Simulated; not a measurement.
# C2H3FO2 (SMILES OC(O)=CF): a chain of runs

Wanted: a point of an energy scan (wPBEh/STO-3G), then a point of an energy scan (wPBEh/STO-3G), then a point of an energy scan (wPBEh/STO-3G), then a point of an energy scan (wPBEh/STO-3G), then a point of an energy scan (U-wPBEh/STO-3G), then a point of an energy scan (U-wPBEh/STO-3G) of C2H3FO2. 

The calculation is run with an electronic-structure code.

**1. The structure to begin with**

The species is C2H3FO2 (8 atoms), meant as a singlet with charge 0. As SMILES, `OC(O)=CF`. Geometry: relaxed at PBE0-D4/def2-TZVP. This is one conformer, not always the lowest.

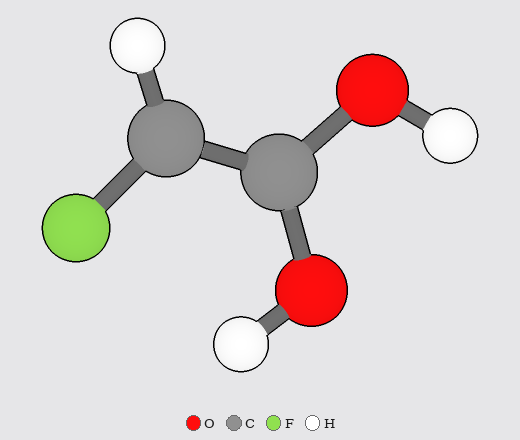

The structure, seen from a chosen angle (oxygen red, carbon grey, fluorine green, hydrogen white).

**2. A point of an energy scan at wPBEh/STO-3G (held atoms (8, 4), held distance 1.0767 angstrom) (run 1)**

File input.yaml:

```yaml
crystal:
  periodic: [false, false, false]
  atoms:
    - {symbol: O, position_ang: [0.569700, 1.262100, 0.088800]}
    - {symbol: C, position_ang: [0.234700, -0.039200, 0.189300]}
    - {symbol: O, position_ang: [1.090500, -0.747600, 0.937200]}
    - {symbol: C, position_ang: [-0.844600, -0.579400, -0.367000]}
    - {symbol: F, position_ang: [-1.690700, 0.246600, -1.036600]}
    - {symbol: H, position_ang: [-0.066500, 1.695200, -0.493000]}
    - {symbol: H, position_ang: [1.932200, -0.278900, 0.949400]}
    - {symbol: H, position_ang: [-1.133200, -1.615800, -0.323900]}
basis:
  gaussian: {orbitals: STO-3G}
hamiltonian: {xc: {name: wPBEh}}
relax: {max_steps: 60, constraints: [{distance: [7, 3], at: 1.0767}]}
```

On the command line:

```bash
$ dft run input.yaml --threads 1 --pin off --max-ram 2610MiB --events-out events.jsonl --progress --plain --runs-dir runs
```

Standard output:

```text
Warning: RAYON_NUM_THREADS=1 ignored (pool sized by the plan → 1); use --threads N
The last accepted step is kept in runs//last_step.txt (removed where the run ends without a failure and the disk answers)
[... 107 lines left out ...]
Total energy: -8802.49986036 eV, -323.4859033194 hartree
[... 8 lines left out ...]
Dipole moment:     0.053751     0.107671     0.005160 e Å
```

Run time: 9 s. Hardware: 1 thread of AMD EPYC 9R45 (Zen 5), shared host; peak memory 0.15 GiB.

**3. A point of an energy scan at wPBEh/STO-3G (held atoms (8, 4), held distance 1.1844 angstrom) (run 2)**

File run.yaml:

```yaml
crystal:
  periodic: [false, false, false]
  atoms:
    - {symbol: O, position_ang: [0.564676, 1.250901, 0.006775]}
    - {symbol: C, position_ang: [0.305188, -0.117888, 0.184589]}
    - {symbol: O, position_ang: [1.260089, -0.848870, 0.895469]}
    - {symbol: C, position_ang: [-0.852975, -0.573036, -0.360277]}
    - {symbol: F, position_ang: [-1.543761, 0.469483, -0.995924]}
    - {symbol: H, position_ang: [-0.305218, 1.447678, -0.529607]}
    - {symbol: H, position_ang: [1.945149, -0.124316, 1.111109]}
    - {symbol: H, position_ang: [-1.281048, -1.560952, -0.367934]}
basis:
  gaussian:
    orbitals: STO-3G
hamiltonian:
  xc: {name: wPBEh}
relax:
  max_steps: 60
  constraints: [{distance: [7, 3], at: 1.1844}]
```

On the command line:

```bash
$ dft run run.yaml --threads 1 --pin off --max-ram 2610MiB --events-out events.jsonl --progress --plain --runs-dir runs
```

Standard output, cut to the lines that bear on the results:

```text
Warning: RAYON_NUM_THREADS=1 ignored (pool sized by the plan → 1); use --threads N
[... 1 set-up line as earlier in the session ...]
[... 74 lines left out ...]
Total energy: -8802.35101366 eV, -323.4804333042 hartree
[... 8 lines left out ...]
Dipole moment:     0.046690     0.108484     0.000681 e Å
```

Run time: 6 s. Hardware: 1 thread of AMD EPYC 9R45 (Zen 5), shared host; peak memory 0.15 GiB.

**4. A point of an energy scan at wPBEh/STO-3G (held atoms (8, 4), held distance 1.292 angstrom) (run 3)**

File molecule.yaml:

```yaml
crystal:
  periodic: [false, false, false]
  atoms:
    - {symbol: O, position_ang: [0.579758, 1.264473, 0.012459]}
    - {symbol: C, position_ang: [0.307169, -0.105999, 0.183018]}
    - {symbol: O, position_ang: [1.258363, -0.844141, 0.893703]}
    - {symbol: C, position_ang: [-0.851455, -0.555220, -0.363672]}
    - {symbol: F, position_ang: [-1.551982, 0.472114, -1.001532]}
    - {symbol: H, position_ang: [-0.281838, 1.479881, -0.524029]}
    - {symbol: H, position_ang: [1.946257, -0.122618, 1.110755]}
    - {symbol: H, position_ang: [-1.314173, -1.645490, -0.366502]}
basis:
  gaussian:
    orbitals: STO-3G
hamiltonian:
  xc: {name: wPBEh}
relax:
  max_steps: 60
  constraints: [{distance: [7, 3], at: 1.292}]
```

On the command line:

```bash
$ dft run molecule.yaml --threads 1 --pin off --max-ram 2610MiB --events-out events.jsonl --progress --plain --runs-dir runs
```

Standard output, cut to the lines that bear on the results:

```text
Warning: RAYON_NUM_THREADS=1 ignored (pool sized by the plan → 1); use --threads N
[... 1 set-up line as earlier in the session ...]
[... 74 lines left out ...]
Total energy: -8801.89806889 eV, -323.4637878909 hartree
[... 8 lines left out ...]
Dipole moment:     0.046823     0.123167    -0.002749 e Å
```

Run time: 6 s. Hardware: 1 thread of AMD EPYC 9R45 (Zen 5), shared host; peak memory 0.15 GiB.

**5. A point of an energy scan at wPBEh/STO-3G (held atoms (8, 4), held distance 1.4535 angstrom) (run 4)**

File in.yaml:

```yaml
crystal:
  periodic: [false, false, false]
  atoms:
    - {symbol: O, position_ang: [0.599876, 1.278711, 0.020443]}
    - {symbol: C, position_ang: [0.306490, -0.092394, 0.179442]}
    - {symbol: O, position_ang: [1.252303, -0.840561, 0.889467]}
    - {symbol: C, position_ang: [-0.852206, -0.536556, -0.368506]}
    - {symbol: F, position_ang: [-1.570720, 0.466018, -1.010625]}
    - {symbol: H, position_ang: [-0.248440, 1.524615, -0.515827]}
    - {symbol: H, position_ang: [1.944068, -0.123634, 1.109733]}
    - {symbol: H, position_ang: [-1.339272, -1.733201, -0.359926]}
basis:
  gaussian: {orbitals: STO-3G}
hamiltonian: {xc: {name: wPBEh}}
relax: {max_steps: 60, constraints: [{distance: [7, 3], at: 1.4535}]}
```

On the command line:

```bash
$ dft run in.yaml --threads 1 --pin off --max-ram 2610MiB --events-out events.jsonl --progress --plain --runs-dir runs
```

Standard output, cut to the lines that bear on the results:

```text
Warning: RAYON_NUM_THREADS=1 ignored (pool sized by the plan → 1); use --threads N
[... 1 set-up line as earlier in the session ...]
[... 107 lines left out ...]
Total energy: -8800.96032802 eV, -323.4293265495 hartree
[... 8 lines left out ...]
Dipole moment:     0.068166     0.232923    -0.016627 e Å
```

Wall time 9.3 s (1 thread of AMD EPYC 9R45 (Zen 5), shared host); peak memory 0.15 GiB.

**6. A point of an energy scan at U-wPBEh/STO-3G (held atoms (8, 4), held distance 1.615 angstrom) (run 5)**

File in.yaml:

```yaml
crystal:
  periodic: [false, false, false]
  atoms:
    - {symbol: O, position_ang: [0.695223, 1.308921, 0.067073]}
    - {symbol: C, position_ang: [0.272055, -0.040602, 0.147701]}
    - {symbol: O, position_ang: [1.183861, -0.846946, 0.852328]}
    - {symbol: C, position_ang: [-0.881875, -0.499030, -0.394191]}
    - {symbol: F, position_ang: [-1.727936, 0.338980, -1.069217]}
    - {symbol: H, position_ang: [-0.066980, 1.732958, -0.462788]}
    - {symbol: H, position_ang: [1.898306, -0.158467, 1.092243]}
    - {symbol: H, position_ang: [-1.280556, -1.892816, -0.288948]}
basis:
  gaussian: {orbitals: STO-3G}
magnetization: {spin_polarized: true, initial_magnetization: 0}
hamiltonian: {xc: {name: wPBEh}}
relax: {max_steps: 60, constraints: [{distance: [7, 3], at: 1.615}]}
```

On the command line:

```bash
$ dft run in.yaml --threads 1 --pin off --max-ram 2610MiB --events-out events.jsonl --progress --plain --runs-dir runs
```

Standard output, cut to the lines that bear on the results:

```text
Warning: RAYON_NUM_THREADS=1 ignored (pool sized by the plan → 1); use --threads N
[... 1 set-up line as earlier in the session ...]
[... 74 lines left out ...]
Total energy: -8799.92171135 eV, -323.3911580909 hartree
[... 8 lines left out ...]
Dipole moment:     0.071316     0.275049    -0.024915 e Å
```

It took 9.3 s on 1 thread of AMD EPYC 9R45 (Zen 5), shared host; peak memory 0.17 GiB.

**7. A point of an energy scan at U-wPBEh/STO-3G (held atoms (8, 4), held distance 1.8304 angstrom) (run 6)**

File run.yaml:

```yaml
crystal:
  periodic: [false, false, false]
  atoms:
    - symbol: O
      position_ang: [0.722691, 1.327670, 0.078145]
    - symbol: C
      position_ang: [0.269793, -0.014993, 0.140364]
    - symbol: O
      position_ang: [1.168940, -0.840104, 0.842319]
    - symbol: C
      position_ang: [-0.884583, -0.465873, -0.403452]
    - symbol: F
      position_ang: [-1.753139, 0.334676, -1.082257]
    - symbol: H
      position_ang: [-0.021097, 1.784211, -0.449246]
    - symbol: H
      position_ang: [1.891396, -0.162202, 1.089283]
    - symbol: H
      position_ang: [-1.301902, -2.020387, -0.270955]
basis:
  gaussian: {orbitals: STO-3G}
hamiltonian: {xc: {name: wPBEh}}
relax: {max_steps: 60, constraints: [{distance: [7, 3], at: 1.8304}]}
total_charge: 0
magnetization: {spin_polarized: true}
```

On the command line:

```bash
$ dft run run.yaml --threads 1 --pin off --max-ram 2610MiB --events-out events.jsonl --progress --plain --runs-dir runs
```

Standard output, cut to the lines that bear on the results:

```text
Warning: RAYON_NUM_THREADS=1 ignored (pool sized by the plan → 1); use --threads N
[... 1 set-up line as earlier in the session ...]
[... 74 lines left out ...]
Total energy: -8798.57411847 eV, -323.3416349659 hartree
[... 8 lines left out ...]
Dipole moment:     0.076226     0.333879    -0.036017 e Å
```

It took 11 s on 1 thread of AMD EPYC 9R45 (Zen 5), shared host; peak memory 0.17 GiB.

**8. What came out**

```
                            quantity          value
   run 1, wPBEh/STO-3G: total energy  -323.48590 Eh
  run 1, wPBEh/STO-3G: dipole moment         0.58 D
   run 2, wPBEh/STO-3G: total energy  -323.48043 Eh
  run 2, wPBEh/STO-3G: dipole moment         0.57 D
   run 3, wPBEh/STO-3G: total energy  -323.46379 Eh
  run 3, wPBEh/STO-3G: dipole moment         0.63 D
   run 4, wPBEh/STO-3G: total energy  -323.42933 Eh
  run 4, wPBEh/STO-3G: dipole moment         1.17 D
 run 5, U-wPBEh/STO-3G: total energy  -323.39116 Eh
run 5, U-wPBEh/STO-3G: dipole moment         1.37 D
 run 6, U-wPBEh/STO-3G: total energy  -323.34163 Eh
run 6, U-wPBEh/STO-3G: dipole moment         1.65 D
```

**Reading.** Mulliken charges (run 1, wPBEh/STO-3G) run from -0.25 on O1 to +0.22 on H7. Mulliken charges (run 4, wPBEh/STO-3G) run from -0.24 on O1 to +0.21 on H7; they depend strongly on the basis. Mulliken charges (run 6, U-wPBEh/STO-3G) run from -0.24 on O1 to +0.21 on H6; they depend strongly on the basis.
